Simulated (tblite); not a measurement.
Run report: C2H5ClOSi, geometry relaxation (part 1 of 2)

- system: C2H5ClOSi
- method: GFN2-xTB geometry optimisation, gas phase (tblite 0.8.0)

It belongs to a series of runs on one base structure; here: H on C replaced by Cl.

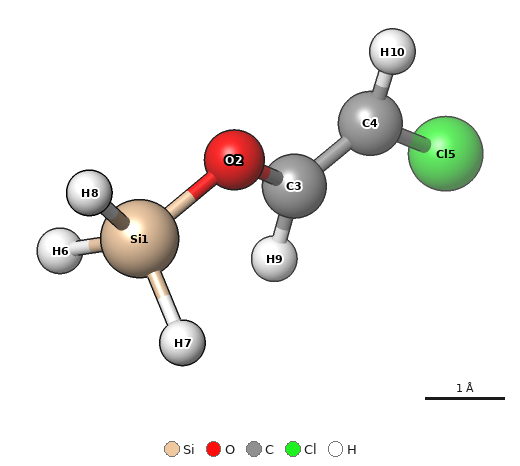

**Figure 1.** The input geometry (ball-and-stick view, seen at a tilt; atoms are numbered from 1 in the order of the input). Bond lengths as drawn: C–C 1.33 Å, C–Cl 1.71 Å, C–H 1.07 to 1.08 Å, C–O 1.39 Å, H–Si 1.48 to 1.49 Å and O–Si 1.66 Å.

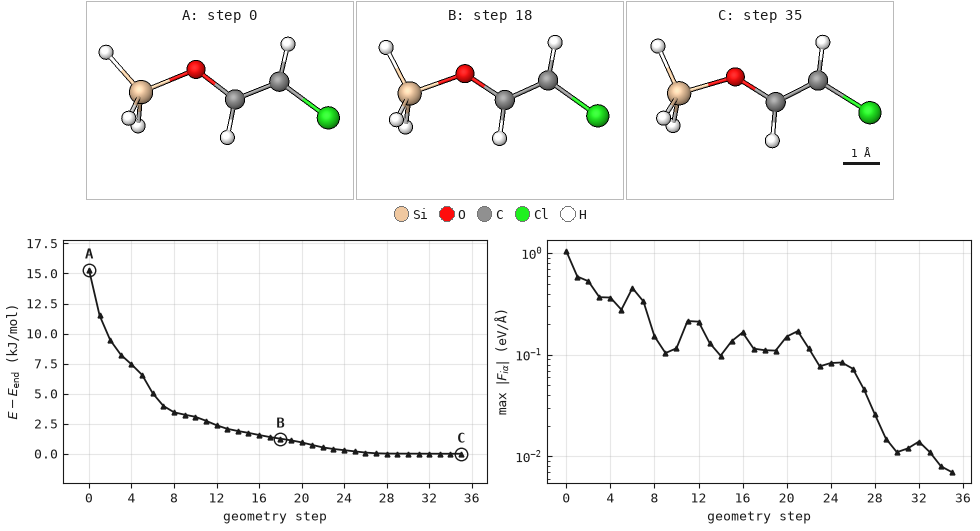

**Figure 2.** Frames of the relaxation (ball-and-stick view, seen on its broad side) above the curves, on which the letters mark them (steps are counted from 0).

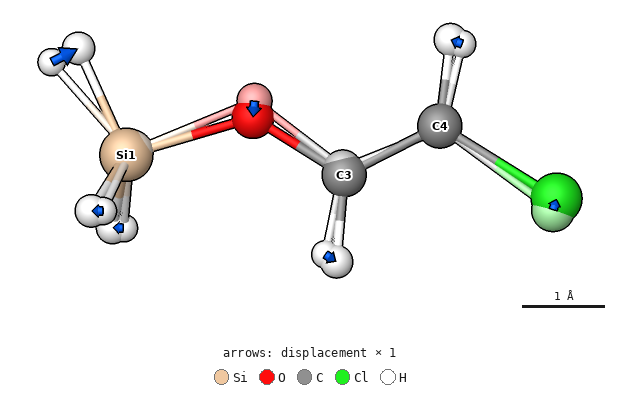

**Figure 3.** Start (faint) and end (solid) with the displacements as blue arrows, at true length (ball-and-stick view, seen on its broad side). The two geometries are laid on each other by the best rigid fit. Over 35 geometry steps the energy falls by 15.3 kJ/mol. The largest force component goes from 1 to 0.007 eV/Å. The largest move after the best rigid fit is that of H8, 0.37 Å. Largest moves by element: H 0.37 Å, O 0.21 Å, Cl 0.15 Å, C 0.08 Å, Si 0.06 Å. Distances before and after: O2–C3 1.387 → 1.339 Å, Si1–H8 1.491 → 1.451 Å, Si1–H6 1.487 → 1.464 Å, Si1–O2 1.657 → 1.635 Å. Among the angles that change: Si1–O2–C3 120.3° → 131.9°, O2–Si1–H8 109.2° → 98.4°, H6–Si1–H8 109.3° → 114.3°. (Atoms are counted from 1 in the order of the input.)

The input that produced these results follows, with the program's output.

**The input**
```
{"job": {"kind": "relax", "xc": "GFN2-xTB", "basis": "xTB"}, "charge": 0, "multiplicity": 1}
Si    -1.826700    -0.183000     0.088700
O     -0.393400     0.639100    -0.038600
C      0.805600    -0.054200    -0.119300
C      1.962500     0.594100    -0.226700
Cl     3.460100    -0.234900    -0.329400
H     -2.025400    -1.044400    -1.106700
H     -1.826000    -1.034800     1.297800
H     -2.947300     0.795900     0.181500
H      0.736200    -1.135400    -0.113700
H      2.063300     1.662400    -0.224700
```

The first line tells a small driver script what to run in tblite; the rest is the geometry in Å.

Launch command:
```bash
OMP_NUM_THREADS=1 python <driver script> task.json out
```

**Log**
```
step      E/eV     max force
  0    -467.98286    1.210
  1    -468.02246    0.606
  2    -468.04369    0.560
  3    -468.05635    0.395
  4    -468.06459    0.380
  5    -468.07369    0.316
  6    -468.08958    0.464
  7    -468.10043    0.339
  8    -468.10593    0.158
  9    -468.10799    0.128
 10    -468.10979    0.153
 11    -468.11322    0.241
 12    -468.11707    0.222
 13    -468.12017    0.137
 14    -468.12206    0.112
 15    -468.12367    0.159
 16    -468.12551    0.184
 17    -468.12725    0.126
 18    -468.12868    0.122
 19    -468.13008    0.118
 20    -468.13186    0.161
 21    -468.13411    0.183
 22    -468.13621    0.128
 23    -468.13758    0.104
 24    -468.13858    0.084
 25    -468.13963    0.102
 26    -468.14064    0.088
 27    -468.14128    0.057
 28    -468.14151    0.032
 29    -468.14156    0.016
 30    -468.14159    0.016
 31    -468.14161    0.014
 32    -468.14164    0.014
 33    -468.14166    0.013
 34    -468.14167    0.010
 35    -468.14168    0.008
```

**Trajectory as extended XYZ (Å, eV, eV/Å), 36 frames, from step=0 to step=35**
```
10
Properties=species:S:1:pos:R:3:forces:R:3 step=0 energy=-467.98286
Si   -1.8267   -0.1830    0.0887   -0.6230   0.0670  -0.0530
O    -0.3934    0.6391   -0.0386    0.6060  -1.0470   0.0090
C     0.8056   -0.0542   -0.1193   -0.6600   0.8250  -0.0460
C     1.9625    0.5941   -0.2267   -0.2650  -0.2610   0.1160
Cl    3.4601   -0.2349   -0.3294   -0.0570  -0.0730  -0.0070
H    -2.0254   -1.0444   -1.1067    0.1540   0.2190   0.2920
H    -1.8260   -1.0348    1.2978    0.1150   0.1520  -0.2170
H    -2.9473    0.7959    0.1815    0.7770  -0.1820  -0.0700
H     0.7362   -1.1354   -0.1137    0.0790   0.1440   0.0050
H     2.0633    1.6624   -0.2247   -0.1260   0.1570  -0.0280
10
Properties=species:S:1:pos:R:3:forces:R:3 step=1 energy=-468.02246
Si   -1.8356   -0.1821    0.0879   -0.2350  -0.0130  -0.0290
O    -0.3848    0.6241   -0.0385   -0.1940  -0.5720   0.0540
C     0.7962   -0.0424   -0.1200   -0.1540  -0.0560  -0.0570
C     1.9587    0.5903   -0.2250   -0.0860   0.1470   0.0850
Cl    3.4593   -0.2360   -0.3295   -0.1100  -0.0840   0.0000
H    -2.0232   -1.0413   -1.1025    0.1180   0.1600   0.2050
H    -1.8244   -1.0327    1.2947    0.0910   0.1240  -0.1750
H    -2.9362    0.7933    0.1805    0.5890  -0.0040  -0.0560
H     0.7373   -1.1334   -0.1136    0.0990   0.3220   0.0000
H     2.0615    1.6647   -0.2251   -0.1170  -0.0230  -0.0250
10
Properties=species:S:1:pos:R:3:forces:R:3 step=2 energy=-468.04369
Si   -1.8439   -0.1820    0.0870    0.0690  -0.1660   0.0120
O    -0.3859    0.6062   -0.0373   -0.5300  -0.1700   0.0610
C     0.7894   -0.0393   -0.1214    0.3190  -0.1730  -0.0630
C     1.9555    0.5922   -0.2226   -0.1570   0.0890   0.0670
Cl    3.4566   -0.2382   -0.3295   -0.1610  -0.0590   0.0060
H    -2.0198   -1.0366   -1.0965    0.0630   0.0600   0.0720
H    -1.8218   -1.0292    1.2897    0.0550   0.0610  -0.0940
H    -2.9193    0.7923    0.1789    0.3300   0.2210  -0.0360
H     0.7399   -1.1256   -0.1136    0.1080   0.1150  -0.0070
H     2.0583    1.6650   -0.2258   -0.0950   0.0220  -0.0180
10
Properties=species:S:1:pos:R:3:forces:R:3 step=3 energy=-468.05635
Si   -1.8487   -0.1852    0.0866    0.1670  -0.2510   0.0420
O    -0.3948    0.5906   -0.0355   -0.2750   0.0410   0.0270
C     0.7904   -0.0380   -0.1236   -0.0700  -0.2630  -0.0010
C     1.9496    0.5936   -0.2196    0.1670   0.2620   0.0140
Cl    3.4518   -0.2407   -0.3294   -0.1960  -0.0260   0.0110
H    -2.0164   -1.0325   -1.0913    0.0080  -0.0560  -0.0700
H    -1.8191   -1.0258    1.2847    0.0200  -0.0320   0.0210
H    -2.9019    0.7957    0.1772    0.1400   0.3690  -0.0200
H     0.7436   -1.1194   -0.1137    0.1260  -0.0650  -0.0150
H     2.0544    1.6663   -0.2266   -0.0860   0.0210  -0.0100
10
Properties=species:S:1:pos:R:3:forces:R:3 step=4 energy=-468.06459
Si   -1.8498   -0.1916    0.0871    0.0570  -0.1830   0.0430
O    -0.4035    0.5799   -0.0339    0.0090   0.1400  -0.0050
C     0.7877   -0.0403   -0.1249    0.1190   0.0610   0.0050
C     1.9490    0.5989   -0.2174   -0.1520  -0.0230   0.0190
Cl    3.4452   -0.2428   -0.3292   -0.1610  -0.0120   0.0110
H    -2.0140   -1.0307   -1.0889   -0.0310  -0.1430  -0.1670
H    -1.8169   -1.0241    1.2818   -0.0020  -0.1230   0.1310
H    -2.8875    0.8043    0.1757    0.1010   0.3660  -0.0160
H     0.7483   -1.1167   -0.1140    0.1200  -0.2270  -0.0180
H     2.0502    1.6678   -0.2273   -0.0600   0.1420  -0.0040
10
Properties=species:S:1:pos:R:3:forces:R:3 step=5 energy=-468.07369
Si   -1.8503   -0.2005    0.0882   -0.0820  -0.0320   0.0130
O    -0.4109    0.5723   -0.0326    0.2780   0.1460  -0.0310
C     0.7877   -0.0410   -0.1261   -0.0840   0.0730   0.0390
C     1.9449    0.6030   -0.2150   -0.1100  -0.0110  -0.0050
Cl    3.4364   -0.2450   -0.3287   -0.1180   0.0020   0.0110
H    -2.0123   -1.0316   -1.0897   -0.0580  -0.1900  -0.2080
H    -1.8148   -1.0249    1.2815   -0.0220  -0.1940   0.2140
H    -2.8719    0.8185    0.1740    0.1370   0.2710  -0.0170
H     0.7548   -1.1181   -0.1147    0.1100  -0.2020  -0.0210
H     2.0453    1.6718   -0.2280   -0.0510   0.1380   0.0040
10
Properties=species:S:1:pos:R:3:forces:R:3 step=6 energy=-468.08958
Si   -1.8535   -0.2174    0.0905   -0.2070   0.2340  -0.0510
O    -0.4199    0.5607   -0.0306    0.4540   0.0830  -0.0520
C     0.7847   -0.0433   -0.1273   -0.1600   0.1130   0.0720
C     1.9360    0.6126   -0.2105   -0.1510  -0.0720  -0.0370
Cl    3.4165   -0.2492   -0.3277   -0.0140   0.0300   0.0070
H    -2.0102   -1.0376   -1.0958   -0.0920  -0.2030  -0.1810
H    -1.8114   -1.0309    1.2860   -0.0580  -0.2490   0.2620
H    -2.8377    0.8517    0.1702    0.2050   0.0580  -0.0180
H     0.7700   -1.1239   -0.1164    0.0650  -0.0910  -0.0200
H     2.0344    1.6820   -0.2293   -0.0420   0.0970   0.0180
10
Properties=species:S:1:pos:R:3:forces:R:3 step=7 energy=-468.10043
Si   -1.8580   -0.2273    0.0914   -0.1520   0.2970  -0.0610
O    -0.4224    0.5535   -0.0297    0.3350   0.0070  -0.0450
C     0.7813   -0.0452   -0.1271   -0.1410   0.0570   0.0770
C     1.9267    0.6198   -0.2077   -0.0850  -0.0540  -0.0610
Cl    3.4002   -0.2520   -0.3267    0.0590   0.0580   0.0040
H    -2.0102   -1.0458   -1.1036   -0.1020  -0.1420  -0.0700
H    -1.8098   -1.0397    1.2937   -0.0880  -0.1890   0.1580
H    -2.8071    0.8798    0.1668    0.2080  -0.0710  -0.0160
H     0.7832   -1.1296   -0.1182    0.0120   0.0270  -0.0150
H     2.0249    1.6912   -0.2300   -0.0440   0.0110   0.0280
10
Properties=species:S:1:pos:R:3:forces:R:3 step=8 energy=-468.10593
Si   -1.8611   -0.2277    0.0910   -0.0160   0.1520  -0.0310
O    -0.4201    0.5510   -0.0299    0.0940  -0.0160  -0.0220
C     0.7788   -0.0462   -0.1258   -0.0290  -0.0040   0.0540
C     1.9211    0.6227   -0.2075   -0.0050  -0.0270  -0.0630
Cl    3.3932   -0.2523   -0.3261    0.0790   0.0750   0.0020
H    -2.0121   -1.0522   -1.1085   -0.0960  -0.0630   0.0400
H    -1.8107   -1.0471    1.2998   -0.1030  -0.0840   0.0080
H    -2.7894    0.8927    0.1650    0.1480  -0.0530  -0.0110
H     0.7897   -1.1319   -0.1192   -0.0220   0.0630  -0.0060
H     2.0195    1.6956   -0.2298   -0.0490  -0.0430   0.0300
10
Properties=species:S:1:pos:R:3:forces:R:3 step=9 energy=-468.10799
Si   -1.8619   -0.2252    0.0903    0.0650   0.0000  -0.0050
O    -0.4180    0.5505   -0.0304   -0.0300  -0.0020  -0.0070
C     0.7781   -0.0467   -0.1243    0.0390  -0.0240   0.0290
C     1.9194    0.6229   -0.2087    0.0370  -0.0130  -0.0530
Cl    3.3928   -0.2508   -0.3259    0.0750   0.0780   0.0010
H    -2.0146   -1.0553   -1.1092   -0.0870  -0.0220   0.0870
H    -1.8131   -1.0508    1.3017   -0.1040  -0.0220  -0.0720
H    -2.7820    0.8956    0.1643    0.0850   0.0140  -0.0060
H     0.7911   -1.1317   -0.1197   -0.0310   0.0370   0.0000
H     2.0170    1.6960   -0.2292   -0.0490  -0.0470   0.0260
10
Properties=species:S:1:pos:R:3:forces:R:3 step=10 energy=-468.10979
Si   -1.8615   -0.2236    0.0898    0.0980  -0.1060   0.0160
O    -0.4166    0.5498   -0.0309   -0.0840   0.0120   0.0040
C     0.7781   -0.0472   -0.1227    0.0760  -0.0260   0.0030
C     1.9185    0.6228   -0.2106    0.0580  -0.0080  -0.0350
Cl    3.3936   -0.2482   -0.3257    0.0730   0.0770  -0.0020
H    -2.0183   -1.0583   -1.1082   -0.0790   0.0020   0.1070
H    -1.8169   -1.0543    1.3018   -0.0990   0.0170  -0.1160
H    -2.7738    0.8989    0.1636    0.0350   0.0660  -0.0030
H     0.7919   -1.1310   -0.1200   -0.0350  -0.0030   0.0060
H     2.0139    1.6957   -0.2282   -0.0430  -0.0320   0.0190
10
Properties=species:S:1:pos:R:3:forces:R:3 step=11 energy=-468.11322
Si   -1.8595   -0.2228    0.0890    0.0990  -0.2150   0.0430
O    -0.4147    0.5480   -0.0318   -0.1180   0.0200   0.0220
C     0.7789   -0.0483   -0.1193    0.1070  -0.0250  -0.0480
C     1.9175    0.6226   -0.2149    0.0760   0.0020   0.0070
Cl    3.3964   -0.2413   -0.3253    0.0740   0.0700  -0.0080
H    -2.0274   -1.0647   -1.1040   -0.0610   0.0290   0.1140
H    -1.8268   -1.0614    1.3000   -0.0830   0.0630  -0.1530
H    -2.7552    0.9076    0.1619   -0.0340   0.1220   0.0020
H     0.7931   -1.1301   -0.1207   -0.0350  -0.0730   0.0180
H     2.0065    1.6951   -0.2259   -0.0250   0.0070   0.0030
10
Properties=species:S:1:pos:R:3:forces:R:3 step=12 energy=-468.11707
Si   -1.8561   -0.2246    0.0886    0.0400  -0.2120   0.0540
O    -0.4130    0.5455   -0.0327   -0.0910   0.0030   0.0360
C     0.7809   -0.0499   -0.1160    0.1020  -0.0290  -0.0980
C     1.9174    0.6222   -0.2202    0.0710   0.0150   0.0570
Cl    3.4016   -0.2313   -0.3250    0.0760   0.0600  -0.0150
H    -2.0401   -1.0724   -1.0968   -0.0410   0.0370   0.0880
H    -1.8408   -1.0695    1.2953   -0.0580   0.0790  -0.1390
H    -2.7316    0.9203    0.1597   -0.0730   0.1270   0.0050
H     0.7940   -1.1301   -0.1211   -0.0260  -0.1270   0.0290
H     1.9966    1.6945   -0.2229    0.0000   0.0490  -0.0170
10
Properties=species:S:1:pos:R:3:forces:R:3 step=13 energy=-468.12017
Si   -1.8533   -0.2281    0.0890   -0.0360  -0.0860   0.0380
O    -0.4120    0.5431   -0.0328   -0.0190  -0.0390   0.0380
C     0.7839   -0.0518   -0.1148    0.0590  -0.0410  -0.1170
C     1.9189    0.6219   -0.2239    0.0410   0.0240   0.0920
Cl    3.4084   -0.2211   -0.3251    0.0690   0.0530  -0.0200
H    -2.0522   -1.0784   -1.0887   -0.0260   0.0220   0.0330
H    -1.8544   -1.0754    1.2888   -0.0330   0.0510  -0.0660
H    -2.7125    0.9319    0.1580   -0.0700   0.0790   0.0060
H     0.7939   -1.1318   -0.1209   -0.0060  -0.1310   0.0300
H     1.9881    1.6945   -0.2206    0.0210   0.0680  -0.0320
10
Properties=species:S:1:pos:R:3:forces:R:3 step=14 energy=-468.12206
Si   -1.8523   -0.2305    0.0897   -0.0710   0.0470   0.0050
O    -0.4113    0.5412   -0.0323    0.0410  -0.0780   0.0280
C     0.7865   -0.0537   -0.1163    0.0160  -0.0520  -0.0980
C     1.9211    0.6218   -0.2244    0.0070   0.0210   0.0940
Cl    3.4146   -0.2143   -0.3256    0.0520   0.0530  -0.0200
H    -2.0594   -1.0809   -1.0831   -0.0220   0.0020  -0.0150
H    -1.8627   -1.0772    1.2837   -0.0200   0.0090   0.0140
H    -2.7050    0.9378    0.1573   -0.0490   0.0330   0.0050
H     0.7929   -1.1347   -0.1201    0.0170  -0.0920   0.0210
H     1.9845    1.6952   -0.2199    0.0280   0.0570  -0.0350
10
Properties=species:S:1:pos:R:3:forces:R:3 step=15 energy=-468.12367
Si   -1.8528   -0.2313    0.0904   -0.0790   0.1360  -0.0240
O    -0.4102    0.5385   -0.0313    0.0770  -0.1050   0.0110
C     0.7891   -0.0562   -0.1197   -0.0110  -0.0540  -0.0540
C     1.9232    0.6221   -0.2227   -0.0210   0.0110   0.0750
Cl    3.4205   -0.2082   -0.3264    0.0300   0.0570  -0.0160
H    -2.0650   -1.0823   -1.0793   -0.0200  -0.0070  -0.0440
H    -1.8690   -1.0779    1.2800   -0.0140  -0.0220   0.0730
H    -2.7019    0.9421    0.1571   -0.0270  -0.0010   0.0040
H     0.7922   -1.1387   -0.1190    0.0430  -0.0390   0.0060
H     1.9828    1.6966   -0.2201    0.0240   0.0250  -0.0300
```

The GFN2-xTB geometry optimisation behind this (10 atoms in its input) took 0.17 s (wall time) on one thread of Arm Neoverse V1, with a peak memory of 0.18 GiB. The host was shared with other jobs.
